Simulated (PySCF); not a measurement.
# C4H7N (isobutyronitrile): the cost of one run

The runs use PySCF 2.14.0, with density-fitted response routines of our own; the level of theory stands in each step. All values are computed, except where a source is named. Atoms are numbered from 0 throughout.

### Step 1. Starting geometry

12 atoms, charge 0, multiplicity 1; geometry from: MMFF94s. The atoms were then displaced at random by about 0.03 Å, so the start is not that level's minimum.

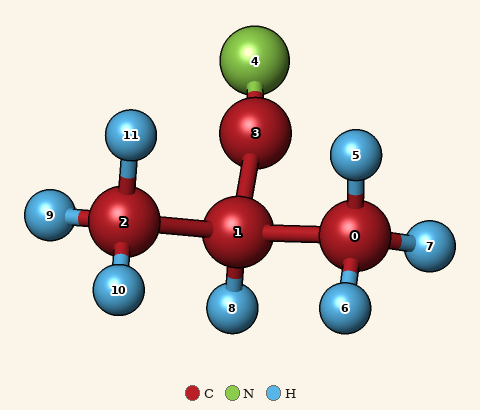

The starting geometry (carbon red, nitrogen green, hydrogen blue), atoms numbered.

### Step 2. Geometry optimisation at PBE0-D3(BJ)/def2-SVP

Job settings and geometry (Å):

```
{"job": {"xc": "PBE0", "basis": "def2-SVP", "d3": "d3bj", "grid": 1, "shake": 0.03, "kind": "geom"}, "charge": 0, "multiplicity": 1}
C      0.978070    -1.055430    -0.077880
C      0.094580     0.277620    -0.359990
C     -1.395920     0.109420     0.074670
C      0.828230     1.447070     0.321660
N      1.206270     2.326180     0.838720
H      0.937820    -1.205180     0.971280
H      0.508050    -1.839520    -0.616440
H      1.997280    -0.849030    -0.450390
H      0.108230     0.500100    -1.375190
H     -1.930680     1.010830    -0.076580
H     -1.836100    -0.729320    -0.396520
H     -1.380340    -0.075500     1.197660
```

Launch:

```sh
> OMP_NUM_THREADS=1 python probes_run.py task.json out
```

The driver reads the jobs from task.json and runs them one after another.

Q: Estimate the wall time and peak memory of this first job on 1 thread of Arm Neoverse V2, shared host.

About 36 s, with a peak of 0.42 GiB.
